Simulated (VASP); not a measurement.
**XPS shifts in Zr16HC**

Aim: how the core levels of Zr16HC differ from atom to atom, with and without the screening of the hole.

Program: VASP 6.6.1. Level of theory: PBE; plane waves and PAW (H, C, Zr_sv), in the first sound run; inputs show where later runs differ. Results are calculated unless marked as measured.

## Step 1: Set-up

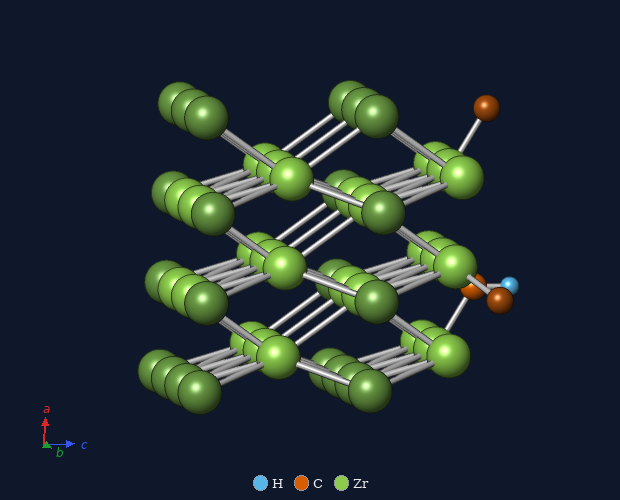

The starting structure, seen from the side, with the c axis across the page (hydrogen blue, carbon orange, zirconium green). Some periodic images of atoms are drawn too.

The cell holds 18 atoms: 1 H, 1 C and 16 Zr. Cell: a = 6.460 Å, b = 6.460 Å, c = 25.005 Å, α = 90.0°, β = 90.0°, γ = 60.0°. It derives from Zr. Adsorbate: added CH, site hcp, coverage in monolayers 0.25, cell 2x2, faces one. Regions: adsorbate, 2 atoms (1 H and 1 C); layer 1, 4 atoms (4 Zr); layer 2, 4 atoms (4 Zr); layer 3, 4 atoms (4 Zr); other layers, 4 atoms (4 Zr). Vacuum lies along c.

## Step 2: Relaxation

The free atoms are relaxed first inside the given cell, which is kept (ISIF = 0), since local probes depend on the positions.

Contents of INCAR:

```
SYSTEM = Zr16HC
PREC = Normal
ENCUT = 400
EDIFF = 1E-05
NELM = 100
ISMEAR = 0
SIGMA = 0.1
LREAL = Auto
ALGO = Fast
GGA = PE
NBANDS = 122
LASPH = .TRUE.
LWAVE = .FALSE.
LCHARG = .FALSE.
NCORE = 8
IBRION = 2
NSW = 50
ISIF = 0
EDIFFG = -0.05
```

Contents of POSCAR:

```
Zr16HC
1.0
    6.4600000000      0.0000000000      0.0000000000
    3.2300000000      5.5945241084      0.0000000000
    0.0000000000      0.0000000000     25.0050000000
H C Zr
1 1 16
Selective dynamics
Direct
    0.3343073770      0.3333333330      0.7000599880  T T T
    0.3347250510      0.3333333330      0.6560687860  T T T
    0.0000000000      0.0000000000      0.6100779840  T T T
    0.5000000000      0.0000000000      0.6100779840  T T T
    0.0000000000      0.5000000000      0.6100779840  T T T
    0.5000000000      0.5000000000      0.6100779840  T T T
    0.8333333330      0.3333333330      0.5066986600  T T T
    0.3333333330      0.3333333330      0.5066986600  T T T
    0.8333333330      0.8333333330      0.5066986600  T T T
    0.3333333330      0.8333333330      0.5066986600  T T T
    0.0000000000      0.0000000000      0.4033193360  F F F
    0.5000000000      0.0000000000      0.4033193360  F F F
    0.0000000000      0.5000000000      0.4033193360  F F F
    0.5000000000      0.5000000000      0.4033193360  F F F
    0.8333333330      0.3333333330      0.2999400120  F F F
    0.3333333330      0.3333333330      0.2999400120  F F F
    0.8333333330      0.8333333330      0.2999400120  F F F
    0.3333333330      0.8333333330      0.2999400120  F F F
```

Contents of KPOINTS:

```
Automatic mesh
0
Gamma
3 3 1
0 0 0
```

The projector-augmented-wave data sets are H, C and Zr_sv (PBE family, release 64).

Started as:

```
$ mpirun -np 8 vasp_std
```

The program printed:

```text
[banner, memory and clock lines left out]
running    8 mpi-ranks, on    1 nodes
 distrk:  each k-point on    8 cores,    1 groups
 distr:  one band on    8 cores,    1 groups

 POSCAR found type information on POSCAR H C Zr
 POSCAR found :  3 types and      18 ions
|                                                                             |
|           W    W    AA    RRRRR   N    N  II  N    N   GGGG   !!!           |
|           W    W   A  A   R    R  NN   N  II  NN   N  G    G  !!!           |
|           W    W  A    A  R    R  N N  N  II  N N  N  G       !!!           |
|           W WW W  AAAAAA  RRRRR   N  N N  II  N  N N  G  GGG   !            |
|           WW  WW  A    A  R   R   N   NN  II  N   NN  G    G                |
|           W    W  A    A  R    R  N    N  II  N    N   GGGG   !!!           |
|                                                                             |
|     For optimal performance we recommend to set                             |
|       NCORE = 2 up to number-of-cores-per-socket                            |
|     NCORE specifies how many cores store one orbital (NPAR=cpu/NCORE).      |
|     This setting can greatly improve the performance of VASP for DFT.       |
|     The default, NCORE=1 might be grossly inefficient on modern             |
|     multi-core architectures or massively parallel machines. Do your        |
|     Unfortunately you need to use the default for GW and RPA                |
|     calculations (for HF NCORE is supported but not extensively tested      |
|     yet).                                                                   |
|                                                                             |

 LDA part: xc-table for (Slater+PW92), standard interpolation
 POSCAR, INCAR and KPOINTS ok, starting setup
 FFT: planning ... GRIDC
 FFT: planning ... GRID_SOFT
 FFT: planning ... GRID
 WAVECAR not read
 entering main loop
       N       E                     dE             d eps       ncg     rms          rms(c)
DAV:   1     0.174869273938E+04    0.17487E+04   -0.91992E+04  1532   0.119E+03
DAV:   2     0.435288046128E+02   -0.17052E+04   -0.16635E+04  1390   0.394E+02
DAV:   3    -0.126641986423E+03   -0.17017E+03   -0.16591E+03  1920   0.824E+01
DAV:   4    -0.153915337134E+03   -0.27273E+02   -0.26990E+02  2120   0.318E+01
DAV:   5    -0.158476243259E+03   -0.45609E+01   -0.45500E+01  1928   0.944E+00    0.423E+01
RMM:   6    -0.174433182395E+03   -0.15957E+02   -0.13808E+02  1526   0.162E+01    0.206E+01
RMM:   7    -0.204797977659E+03   -0.30365E+02   -0.50427E+01  1556   0.105E+01    0.280E+01
RMM:   8    -0.161748137430E+03    0.43050E+02   -0.37382E+01  1615   0.835E+00    0.182E+01
RMM:   9    -0.142397375761E+03    0.19351E+02   -0.75517E+00  1515   0.482E+00    0.756E+00
RMM:  10    -0.142139287446E+03    0.25809E+00   -0.33345E+00  1639   0.292E+00    0.384E+00
RMM:  11    -0.142118002092E+03    0.21285E-01   -0.10433E+00  1680   0.165E+00    0.275E+00
RMM:  12    -0.141999023333E+03    0.11898E+00   -0.67037E-01  1706   0.141E+00    0.129E+00
RMM:  13    -0.141982494679E+03    0.16529E-01   -0.23218E-01  1805   0.900E-01    0.550E-01
RMM:  14    -0.141987028972E+03   -0.45343E-02   -0.10142E-01  1895   0.549E-01    0.287E-01
RMM:  15    -0.141990143339E+03   -0.31144E-02   -0.48182E-02  2013   0.318E-01    0.174E-01
RMM:  16    -0.141992413929E+03   -0.22706E-02   -0.21429E-02  2072   0.210E-01    0.105E-01
RMM:  17    -0.141994451796E+03   -0.20379E-02   -0.13399E-02  2044   0.160E-01    0.621E-02
RMM:  18    -0.141995576377E+03   -0.11246E-02   -0.72064E-03  2049   0.118E-01    0.452E-02
RMM:  19    -0.141996443698E+03   -0.86732E-03   -0.39765E-03  1971   0.918E-02    0.249E-02
RMM:  20    -0.141997103614E+03   -0.65992E-03   -0.28790E-03  1891   0.711E-02    0.210E-02
WARNING in EDDRMM: call to ZHEGV failed, returncode =   8  4     38
RMM:  21    -0.141997450929E+03   -0.34731E-03   -0.15278E-03  1800   0.564E-02    0.875E-03
WARNING in EDDRMM: call to ZHEGV failed, returncode =   6  3     22
WARNING in EDDRMM: call to ZHEGV failed, returncode =   6  3     38
RMM:  22    -0.141997659296E+03   -0.20837E-03   -0.10587E-03  1674   0.438E-02    0.855E-03
RMM:  23    -0.141997776011E+03   -0.11671E-03   -0.64374E-04  1607   0.345E-02    0.628E-03
RMM:  24    -0.141997890973E+03   -0.11496E-03   -0.41415E-04  1493   0.272E-02    0.411E-03
RMM:  25    -0.141998080595E+03   -0.18962E-03   -0.24978E-04  1347   0.220E-02    0.350E-03
RMM:  26    -0.141998170341E+03   -0.89746E-04   -0.19191E-04  1276   0.177E-02    0.226E-03
RMM:  27    -0.141998230831E+03   -0.60490E-04   -0.11214E-04  1097   0.146E-02    0.165E-03
RMM:  28    -0.141998259995E+03   -0.29164E-04   -0.81651E-05  1033   0.124E-02    0.118E-03
RMM:  29    -0.141998272146E+03   -0.12151E-04   -0.51108E-05   943   0.107E-02    0.109E-03
RMM:  30    -0.141998278972E+03   -0.68260E-05   -0.36096E-05   891   0.941E-03
   1 F= -.14199828E+03 E0= -.14193023E+03  d E =-.141998E+03
 curvature:   0.00 expect dE= 0.000E+00 dE for cont linesearch  0.000E+00
 trial: gam= 0.00000 g(F)=  0.736E-01 g(S)=  0.000E+00 ort = 0.000E+00 (trialstep = 0.100E+01)
 search vector abs. value=  0.736E-01
 bond charge predicted
       N       E                     dE             d eps       ncg     rms          rms(c)
DAV:   1    -0.142026361233E+03   -0.28089E-01   -0.15354E+01  1416   0.133E+01    0.617E-01
RMM:   2    -0.142072815797E+03   -0.46455E-01   -0.32309E-01  1301   0.188E+00    0.625E-01
RMM:   3    -0.142073921252E+03   -0.11055E-02   -0.59166E-02  1774   0.545E-01    0.649E-01
RMM:   4    -0.142063291313E+03    0.10630E-01   -0.21186E-02  1970   0.274E-01    0.333E-01
RMM:   5    -0.142059782608E+03    0.35087E-02   -0.65922E-03  1996   0.160E-01    0.173E-01
RMM:   6    -0.142059943079E+03   -0.16047E-03   -0.31229E-03  1980   0.113E-01    0.112E-01
RMM:   7    -0.142059774265E+03    0.16881E-03   -0.13475E-03  1970   0.834E-02    0.358E-02
WARNING in EDDRMM: call to ZHEGV failed, returncode =   8  4    102
RMM:   8    -0.142059830928E+03   -0.56663E-04   -0.68491E-04  1871   0.551E-02    0.138E-02
RMM:   9    -0.142059873606E+03   -0.42678E-04   -0.39088E-04  1757   0.406E-02    0.106E-02
WARNING in EDDRMM: call to ZHEGV failed, returncode =   8  4     28
WARNING in EDDRMM: call to ZHEGV failed, returncode =   6  3     39
RMM:  10    -0.142059901477E+03   -0.27871E-04   -0.25750E-04  1547   0.319E-02    0.682E-03
WARNING in EDDRMM: call to ZHEGV failed, returncode =   8  4     30
RMM:  11    -0.142059920737E+03   -0.19260E-04   -0.15326E-04  1425   0.253E-02    0.337E-03
RMM:  12    -0.142059933301E+03   -0.12564E-04   -0.10491E-04  1282   0.206E-02    0.252E-03
RMM:  13    -0.142059940479E+03   -0.71784E-05   -0.63600E-05  1205   0.168E-02
   2 F= -.14205994E+03 E0= -.14199593E+03  d E =-.616615E-01
[...]
WARNING in EDDRMM: call to ZHEGV failed, returncode =   8  4     70
[...]
WARNING in EDDRMM: call to ZHEGV failed, returncode =   6  3     30
[...]
WARNING in EDDRMM: call to ZHEGV failed, returncode =   8  4     41
[...]
WARNING in EDDRMM: call to ZHEGV failed, returncode =   6  3     89
[...]
WARNING in EDDRMM: call to ZHEGV failed, returncode =   8  4     34
[...]
WARNING in EDDRMM: call to ZHEGV failed, returncode =   6  3     76
[... from here on, the cycles between the ionic steps are left out ...]
   3 F= -.14208499E+03 E0= -.14202658E+03  d E =-.867123E-01
[...]
WARNING in EDDRMM: call to ZHEGV failed, returncode =   6  3     98
[...]
WARNING in EDDRMM: call to ZHEGV failed, returncode =   6  3    101
   4 F= -.14210544E+03 E0= -.14204601E+03  d E =-.107165E+00
[...]
WARNING in EDDRMM: call to ZHEGV failed, returncode =   6  3     50
WARNING in EDDRMM: call to ZHEGV failed, returncode =   8  4     53
[...]
WARNING in EDDRMM: call to ZHEGV failed, returncode =   8  4     65
   5 F= -.14209962E+03 E0= -.14204184E+03  d E =0.582604E-02
[...]
WARNING in EDDRMM: call to ZHEGV failed, returncode =   8  4     54
   6 F= -.14211991E+03 E0= -.14206151E+03  d E =-.144629E-01
[...]
WARNING in EDDRMM: call to ZHEGV failed, returncode =   6  3     74
[...]
WARNING in EDDRMM: call to ZHEGV failed, returncode =   8  4     45
   7 F= -.14213037E+03 E0= -.14207185E+03  d E =-.104668E-01
[...]
WARNING in EDDRMM: call to ZHEGV failed, returncode =   6  3     93
   8 F= -.14213224E+03 E0= -.14207317E+03  d E =-.123333E-01
   9 F= -.14213245E+03 E0= -.14207350E+03  d E =-.125446E-01
  10 F= -.14213617E+03 E0= -.14207709E+03  d E =-.372332E-02
[...]
WARNING in EDDRMM: call to ZHEGV failed, returncode =   8  4     43
  11 F= -.14213844E+03 E0= -.14207895E+03  d E =-.598644E-02
[...]
WARNING in EDDRMM: call to ZHEGV failed, returncode =   6  3     92
  12 F= -.14213941E+03 E0= -.14207936E+03  d E =-.971785E-03
  13 F= -.14213971E+03 E0= -.14207984E+03  d E =-.127366E-02
  14 F= -.14214179E+03 E0= -.14208125E+03  d E =-.207640E-02
  15 F= -.14214238E+03 E0= -.14208106E+03  d E =-.266746E-02
  16 F= -.14214241E+03 E0= -.14208117E+03  d E =-.269785E-02
  17 F= -.14214284E+03 E0= -.14208144E+03  d E =-.428373E-03
  18 F= -.14214288E+03 E0= -.14208141E+03  d E =-.474673E-03
  19 F= -.14214323E+03 E0= -.14208164E+03  d E =-.350042E-03
 ZBRENT: can't locate minimum, use default step
 trial-energy change:   -0.000350  1 .order   -0.000344   -0.000372   -0.000317
 step:   1.1348(harm=  1.9130)  dis= 0.00982  next Energy=  -142.144138 (dE=-0.125E-02)
 bond charge predicted
       N       E                     dE             d eps       ncg     rms          rms(c)
DAV:   1    -0.142142081673E+03    0.11503E-02   -0.94593E-01  1232   0.336E+00    0.125E-01
RMM:   2    -0.142144060413E+03   -0.19787E-02   -0.17654E-02  1225   0.472E-01    0.104E-01
RMM:   3    -0.142144189321E+03   -0.12891E-03   -0.38922E-03  1669   0.133E-01    0.100E-01
RMM:   4    -0.142144420214E+03   -0.23089E-03   -0.88115E-04  1881   0.586E-02    0.108E-01
RMM:   5    -0.142143966323E+03    0.45389E-03   -0.20668E-04  1836   0.307E-02    0.467E-02
RMM:   6    -0.142143982949E+03   -0.16626E-04   -0.18633E-04  1760   0.295E-02    0.175E-02
RMM:   7    -0.142143982145E+03    0.80457E-06   -0.74256E-05  1593   0.182E-02
  20 F= -.14214398E+03 E0= -.14208209E+03  d E =-.109796E-02
 curvature:  -3.68 expect dE=-0.180E-02 dE for cont linesearch -0.272E-03
 trial: gam= 0.05019 g(F)=  0.490E-03 g(S)=  0.000E+00 ort = 0.694E-03 (trialstep = 0.454E+00)
 search vector abs. value=  0.576E-03
 reached required accuracy - stopping structural energy minimisation
```

Run time: 7.2 min. Hardware: 8 MPI ranks of AMD EPYC 7R32 (Zen 2), shared host; peak memory 1.2 GiB; 55 min of CPU time.

The logs omit lines about the potential files and the build; timing stands in the text.

From OUTCAR (step 2):

```text
ion  position               nearest neighbor table
   1  0.334  0.333  0.700-   2 1.10
   2  0.335  0.333  0.656-   1 1.10   6 2.18   4 2.19   5 2.20
   3  0.000  0.000  0.610-   7 3.19  10 3.19   9 3.19   5 3.23   5 3.23   6 3.23   6 3.23   4 3.23
                             4 3.23
   4  0.500  0.000  0.610-   2 2.19   8 3.19   9 3.19  10 3.19   6 3.23   5 3.23   6 3.23   5 3.23
                             3 3.23   3 3.23
   5  0.000  0.500  0.610-   2 2.20   9 3.19   8 3.19   7 3.19   3 3.23   3 3.23   4 3.23   4 3.23
                             6 3.23   6 3.23
   6  0.500  0.500  0.610-   2 2.18  10 3.19   7 3.19   8 3.19   4 3.23   3 3.23   4 3.23   3 3.23
                             5 3.23   5 3.23
   7  0.833  0.333  0.507-  11 3.19   3 3.19  14 3.19   6 3.19  13 3.19   5 3.19   9 3.23   9 3.23
                            10 3.23  10 3.23   8 3.23   8 3.23
   8  0.333  0.333  0.507-  12 3.19   4 3.19  13 3.19   5 3.19  14 3.19   6 3.19  10 3.23   9 3.23
                            10 3.23   9 3.23   7 3.23   7 3.23
   9  0.833  0.833  0.507-  13 3.19   5 3.19  12 3.19   4 3.19  11 3.19   3 3.19   7 3.23   7 3.23
                             8 3.23   8 3.23  10 3.23  10 3.23
  10  0.333  0.833  0.507-  14 3.19   6 3.19  11 3.19   3 3.19  12 3.19   4 3.19   8 3.23   7 3.23
                             8 3.23   7 3.23   9 3.23   9 3.23
  11  0.000  0.000  0.403-   7 3.19  15 3.19  10 3.19  18 3.19   9 3.19  17 3.19  13 3.23  13 3.23
                            14 3.23  14 3.23  12 3.23  12 3.23
  12  0.500  0.000  0.403-   8 3.19  16 3.19   9 3.19  17 3.19  10 3.19  18 3.19  14 3.23  13 3.23
                            14 3.23  13 3.23  11 3.23  11 3.23
  13  0.000  0.500  0.403-   9 3.19  17 3.19   8 3.19  16 3.19   7 3.19  15 3.19  11 3.23  11 3.23
                            12 3.23  12 3.23  14 3.23  14 3.23
  14  0.500  0.500  0.403-  10 3.19  18 3.19   7 3.19  15 3.19   8 3.19  16 3.19  12 3.23  11 3.23
                            12 3.23  11 3.23  13 3.23  13 3.23
  15  0.833  0.333  0.300-  11 3.19  14 3.19  13 3.19  17 3.23  17 3.23  18 3.23  18 3.23  16 3.23
                            16 3.23
  16  0.333  0.333  0.300-  12 3.19  13 3.19  14 3.19  18 3.23  17 3.23  18 3.23  17 3.23  15 3.23
                            15 3.23
  17  0.833  0.833  0.300-  13 3.19  12 3.19  11 3.19  15 3.23  15 3.23  16 3.23  16 3.23  18 3.23
                            18 3.23
  18  0.333  0.833  0.300-  14 3.19  11 3.19  12 3.19  16 3.23  15 3.23  16 3.23  15 3.23  17 3.23
                            17 3.23

  LATTYP: Found a hexagonal cell.
 ALAT       =     6.4600000000
 C/A-ratio  =     3.8707430341

 Subroutine GETGRP returns: Found  1 space group operations
 (whereof  1 operations were pure point group operations)

The static configuration has the point symmetry C_1 .

 Found      5 irreducible k-points:

   k-points           NKPTS =      5   k-points in BZ     NKDIM =      5   number of bands    NBANDS=    122

   dimension x,y,z NGX =    32 NGY =   32 NGZ =  126
   dimension x,y,z NGXF=    64 NGYF=   64 NGZF=  252

   ENCUT  =  400.0 eV  29.40 Ry    5.42 a.u.  10.53 10.53 40.78*2*pi/ulx,y,z

   NELECT =     197.0000    total number of electrons

 k-points in reciprocal lattice and weights: Automatic mesh
   0.00000000  0.00000000  0.00000000       0.111
   0.33333333  0.00000000  0.00000000       0.222
   0.33333333  0.33333333  0.00000000       0.222
   0.00000000  0.33333333  0.00000000       0.222
  -0.33333333  0.33333333  0.00000000       0.222

 average (electrostatic) potential at core
       1 -36.3710       2 -52.3027       3 -82.3429       4 -82.1640       5 -82.1649
       6 -82.1633       7 -82.0016       8 -81.9661       9 -82.0018      10 -82.0013
      11 -82.0872      12 -82.0512      13 -82.0510      14 -82.0514      15 -82.4421
      16 -82.4362      17 -82.4421      18 -82.4422

 E-fermi :   1.5357

 k-point     1 :       0.0000    0.0000    0.0000
  band No.  band energies     occupation
    ...
     90       0.4842      2.00000
     91       0.6986      2.00000
     92       0.6988      2.00000
     93       0.9480      2.00000
     94       1.3896      1.96121
     95       1.7075      0.01513
     96       1.7082      0.01476
     97       1.8313      0.00003
     98       1.8871      0.00000
     99       2.0425      0.00000
    ...

 k-point     2 :       0.3333    0.0000    0.0000
  band No.  band energies     occupation
    ...
     95       1.2492      1.99995
     96       1.3996      1.94581
     97       1.4467      1.79190
     98       1.4544      1.74982
     99       1.5777      0.55317
    100       1.6286      0.18896
    101       1.6794      0.04221
    102       1.6992      0.02081
    103       1.7558      0.00186
    104       1.9092      0.00000
    ...

 k-point     3 :       0.3333    0.3333    0.0000
  band No.  band energies     occupation
    ...
     95       1.2492      1.99995
     96       1.3996      1.94575
     97       1.4466      1.79232
     98       1.4544      1.74984
     99       1.5775      0.55522
    100       1.6285      0.18941
    101       1.6793      0.04226
    102       1.6992      0.02083
    103       1.7559      0.00185
    104       1.9090      0.00000
    ...

  energy-cutoff  :      400.00
  volume of cell :      903.70
      direct lattice vectors                 reciprocal lattice vectors
     6.460000000  0.000000000  0.000000000     0.154798762 -0.089373107  0.000000000
     3.230000000  5.594524108  0.000000000     0.000000000  0.178746213  0.000000000
     0.000000000  0.000000000 25.005000000     0.000000000  0.000000000  0.039992002

 POSITION                                       TOTAL-FORCE (eV/Angst)
 -----------------------------------------------------------------------------------
      3.23457      1.86482     17.64153        -0.001721     -0.000031     -0.003793
      3.23196      1.86485     16.53005        -0.002236     -0.000271      0.003530
      0.00091      0.00001     15.10151         0.000202     -0.000069      0.046812
      3.23082      0.04280     15.25609         0.000511     -0.009144      0.006989
      1.65304      2.77580     15.25669        -0.006405      0.004183      0.008103
      4.80895      2.77594     15.25568         0.008719      0.005148      0.005612
      6.46117      1.88160     12.71278        -0.000328      0.036663      0.025149
      3.23050      1.86483     12.71228         0.001297      0.000161      0.040679
      8.06137      4.65355     12.71295        -0.031959     -0.018421      0.025099
      4.86038      4.65390     12.71264         0.031112     -0.018511      0.024438
      0.00000      0.00000     10.08500        -0.000147      0.000077     -0.564024
      3.23000      0.00000     10.08500         0.000527      0.014397     -0.468624
      1.61500      2.79726     10.08500         0.012485     -0.006862     -0.467969
      4.84500      2.79726     10.08500        -0.012397     -0.007441     -0.469145
      6.46000      1.86484      7.50000        -0.000036      0.005156      0.443463
      3.23000      1.86484      7.50000         0.000258      0.000030      0.456759
      8.07500      4.66210      7.50000        -0.004376     -0.002478      0.443283
      4.84500      4.66210      7.50000         0.004494     -0.002585      0.443640
 -----------------------------------------------------------------------------------
    total drift:                                0.001456     -0.000609      0.037933

  FREE ENERGIE OF THE ION-ELECTRON SYSTEM (eV)
  ---------------------------------------------------
  free  energy   TOTEN  =      -142.1439821447 eV

  energy  without entropy=     -142.0202074433  energy(sigma->0) =     -142.08209479

 reached required accuracy - stopping structural energy minimisation

[... 2 further parts left out ...]
```

This run has no spin polarisation.

[end of part 1 of 4]

[Lines on the potential files, build, host, timing and source positions are cut from VASP's logs without a mark.]

[Logs are printed without paths, hosts, clocks, repeated set-up lines and the standing remarks that a program may print on its own settings, such as how far it seeks lower states.]

[Hosts, paths, dates, database ids (printed as entryN), source tags and the programs' standing remarks are cut or masked in the printed files.]
